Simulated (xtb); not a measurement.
**Frequency calculation, with input and output: Si3NH7S (part 1 of 2)**

The run: frequency calculation of Si3NH7S, SMILES [SiH3]N([SiH3])[Si]S. Method and program: GFN1-xTB (xtb 6.7.1).

The geometry was optimised with GFN1-xTB.

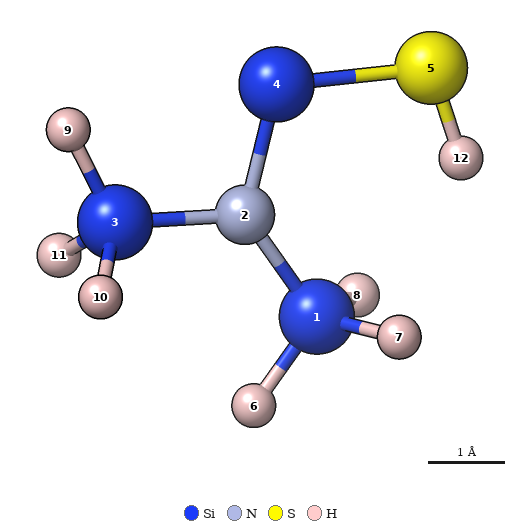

**Figure 1.** The structure (ball-and-stick view, seen at a tilt; atoms are numbered from 1 in the order of the input).

### The input (geom.xyz)
```
12
H7NSSi3
Si    -1.22197    -0.73745     0.28997
N      0.25632     0.14401    -0.05633
Si     1.00032     1.31356     1.05154
Si     1.36439     0.13988    -1.49007
S      0.55317    -1.23717    -2.87811
H     -1.71650    -0.35550     1.60151
H     -0.97177    -2.16818     0.28612
H     -2.23997    -0.42823    -0.69880
H      2.22607     1.94402     0.58678
H      1.31380     0.65397     2.31038
H      0.05354     2.38274     1.33168
H     -0.54041    -1.70705    -2.30038
```

### File input.inp
```
$hess
   sccacc=0.005
$end
```

Command:
```bash
xtb --hess --gfn 1 --input input.inp -- geom.xyz | tee geom.out
```

### Output
```
* xtb version 6.7.1
   ID    Z sym.   atoms
    1   14 Si     1, 3, 4
    2    7 N      2
    3   16 S      5
    4    1 H      6-12

           -------------------------------------------------
          |                Calculation Setup                |
           -------------------------------------------------

          program call               : xtb --hess --gfn 1 --input input.inp -- geom.xyz
          coordinate file            : geom.xyz
          omp threads                :                     1

molecular fragmentation (1/2 indicates fragments):
111121111122
# atoms in fragment 1/2:     9     3
 fragment masses (1/2) :      103.30       34.08
CMA distance (Bohr)    :   5.766
constraining FC (au)   :  0.0500

           -------------------------------------------------
          |                 G F N 1 - x T B                 |
           -------------------------------------------------

      * Hamiltonian:
        H0-scaling (s, p, d)           1.850000    2.250000    2.000000
        zeta-weighting                 0.000000
      * Dispersion:
        s8                             2.400000
        a1                             0.630000
        a2                             5.000000
        s9                             0.000000
      * Repulsion:
        kExp                           1.500000
        rExp                           1.000000
      * Coulomb:
        alpha                          2.000000
        third order                    atomic
        anisotropic                    false
      * Halogen bond correction:
        rad-scale                      1.300000
        damping                        0.440000

          ...................................................
          :                      SETUP                      :
          :.................................................:
          :  # basis functions                  58          :
          :  # atomic orbitals                  54          :
          :  # shells                           28          :
          :  # electrons                        30          :
          :  # halogen bonds                     0          :
          :  max. iterations                   250          :
          :  Hamiltonian                  GFN1-xTB          :
          :  restarted?                      false          :
          :  GBSA solvation                  false          :
          :  PC potential                    false          :
          :  electronic temp.          300.0000000     K    :
          :  accuracy                    1.0000000          :
          :  -> integral cutoff          0.2500000E+02      :
          :  -> integral neglect         0.1000000E-07      :
          :  -> SCF convergence          0.1000000E-05 Eh   :
          :  -> wf. convergence          0.2000000E-04 e    :
          :  Broyden damping             0.4000000          :
          :  net charge                          0          :
          :  unpaired electrons                  0          :
          ...................................................

 iter      E             dE          RMSdq      gap      omega  full diag
   1    -16.3844294 -0.163844E+02  0.582E+00    3.14       0.0  T
   2    -16.4152406 -0.308112E-01  0.349E+00    3.39       1.0  T
   3    -16.4126671  0.257351E-02  0.860E-01    3.19       1.0  T
   4    -16.4192874 -0.662030E-02  0.247E-01    3.30       1.0  T
   5    -16.4195007 -0.213297E-03  0.729E-02    3.28       1.0  T
   6    -16.4195497 -0.489493E-04  0.297E-02    3.28       1.0  T
   7    -16.4195558 -0.611497E-05  0.685E-03    3.28       4.2  T
   8    -16.4195559 -0.120743E-06  0.179E-03    3.29      16.1  T
   9    -16.4195559  0.117550E-08  0.118E-03    3.29      24.5  T
  10    -16.4195559 -0.162742E-07  0.156E-04    3.29     185.4  T
  11    -16.4195559 -0.264297E-09  0.300E-05    3.29     960.7  T

   *** convergence criteria satisfied after 11 iterations ***

         #    Occupation            Energy/Eh            Energy/eV
      -------------------------------------------------------------
         1        2.0000           -0.8359070             -22.7462
       ...           ...                  ...                  ...
         9        2.0000           -0.4526763             -12.3179
        10        2.0000           -0.4494530             -12.2302
        11        2.0000           -0.4421892             -12.0326
        12        2.0000           -0.4190494             -11.4029
        13        2.0000           -0.4163560             -11.3296
        14        2.0000           -0.4037490             -10.9866
        15        2.0000           -0.3635762              -9.8934 (HOMO)
        16                         -0.2428505              -6.6083 (LUMO)
        17                         -0.1951403              -5.3100
        18                         -0.1822616              -4.9596
        19                         -0.1617433              -4.4013
        20                         -0.1527153              -4.1556
       ...                                ...                  ...
        54                          1.6325976              44.4252
      -------------------------------------------------------------
                  HL-Gap            0.1207257 Eh            3.2851 eV
             Fermi-level           -0.3032134 Eh           -8.2509 eV

 SCC (total)                   0 d,  0 h,  0 min,  0.045 sec
 SCC setup                      ...        0 min,  0.000 sec (  0.443%)
 Dispersion                     ...        0 min,  0.000 sec (  0.167%)
 classical contributions        ...        0 min,  0.000 sec (  0.070%)
 integral evaluation            ...        0 min,  0.011 sec ( 23.354%)
 iterations                     ...        0 min,  0.011 sec ( 25.280%)
 molecular gradient             ...        0 min,  0.023 sec ( 49.821%)
 printout                       ...        0 min,  0.000 sec (  0.818%)

         :::::::::::::::::::::::::::::::::::::::::::::::::::::
         ::                     SUMMARY                     ::
         :::::::::::::::::::::::::::::::::::::::::::::::::::::
         :: total energy             -16.314474703277 Eh    ::
         :: gradient norm              0.000076012900 Eh/a0 ::
         :: HOMO-LUMO gap              3.285114321587 eV    ::
         ::.................................................::
         :: SCC energy               -16.419555908494 Eh    ::
         :: -> electrostatic           0.027670942999 Eh    ::
         :: repulsion energy           0.111441488688 Eh    ::
         :: dispersion energy         -0.006360283471 Eh    ::
         :: halogen bond corr.         0.000000000000 Eh    ::
         :: add. restraining           0.000000000000 Eh    ::
         :: total charge              -0.000000000000 e     ::
         :::::::::::::::::::::::::::::::::::::::::::::::::::::

           -------------------------------------------------
          |                Numerical Hessian                |
           -------------------------------------------------
step length          :   0.00500
SCC accuracy         :   0.00500
Hessian scale factor :   1.00000
frozen atoms in %    :   0.00000    0
RMS gradient         :   0.00008
estimated CPU  time      0.06 min

writing file <hessian>.

 projected vibrational frequencies (cm⁻¹)
eigval :       -0.00    -0.00    -0.00     0.00     0.00     0.00
eigval :     -130.14    51.24    85.96   107.95   128.90   177.99
eigval :      178.76   235.66   413.62   470.38   560.81   568.73
eigval :      589.91   601.22   608.81   759.45   842.00   869.45
eigval :      873.73   880.32   883.87   886.97   895.91  2173.37
eigval :     2179.98  2190.90  2197.23  2197.79  2205.77  2588.82
           -------------------------------------------------
          |                Property Printout                |
           -------------------------------------------------

    * Orbital Energies and Occupations

         #    Occupation            Energy/Eh            Energy/eV
      -------------------------------------------------------------
         1        2.0000           -0.8359069             -22.7462
       ...           ...                  ...                  ...
         3        2.0000           -0.6021384             -16.3850
         4        2.0000           -0.5813322             -15.8189
         5        2.0000           -0.5346886             -14.5496
         6        2.0000           -0.5084318             -13.8351
         7        2.0000           -0.4611725             -12.5491
         8        2.0000           -0.4567717             -12.4294
         9        2.0000           -0.4526762             -12.3179
        10        2.0000           -0.4494529             -12.2302
        11        2.0000           -0.4421890             -12.0326
        12        2.0000           -0.4190493             -11.4029
        13        2.0000           -0.4163558             -11.3296
        14        2.0000           -0.4037488             -10.9866
        15        2.0000           -0.3635763              -9.8934 (HOMO)
        16                         -0.2428506              -6.6083 (LUMO)
        17                         -0.1951402              -5.3100
        18                         -0.1822613              -4.9596
        19                         -0.1617429              -4.4012
        20                         -0.1527149              -4.1556
        21                         -0.1467892              -3.9943
        22                         -0.1432332              -3.8976
        23                         -0.1278115              -3.4779
        24                         -0.1214743              -3.3055
        25                         -0.0854962              -2.3265
        26                         -0.0516209              -1.4047
       ...                                ...                  ...
        54                          1.6325980              44.4253
      -------------------------------------------------------------
                  HL-Gap            0.1207257 Eh            3.2851 eV
             Fermi-level           -0.3032134 Eh           -8.2509 eV

  Mulliken/CM5 charges         n(s)   n(p)   n(d)
     1Si    0.29954  0.07227   1.218  1.822  0.660
     2N    -0.38239 -0.50470   1.497  3.886  0.000
     3Si    0.30078  0.07650   1.209  1.801  0.689
     4Si    0.34782  0.34557   1.650  1.447  0.556
     5S    -0.22760 -0.26762   1.881  4.349 -0.002
     6H    -0.07488  0.01573   1.075  0.000  0.000
     7H    -0.08379  0.00632   1.084  0.000  0.000
     8H    -0.08379  0.00632   1.084  0.000  0.000
     9H    -0.08361  0.00721   1.084  0.000  0.000
    10H    -0.08125  0.00832   1.081  0.000  0.000
    11H    -0.08125  0.00832   1.081  0.000  0.000
    12H     0.15044  0.22579   0.850  0.000  0.000

Wiberg/Mayer (AO) data.
largest (>0.10) Wiberg bond orders for each atom
```

Cost: the xtb run behind this (12 atoms in its input) took 4.1 s (wall time) on one thread of Intel Xeon at 2.5 GHz (Skylake/Cascade Lake). The host was shared with other jobs, which can slow a run.
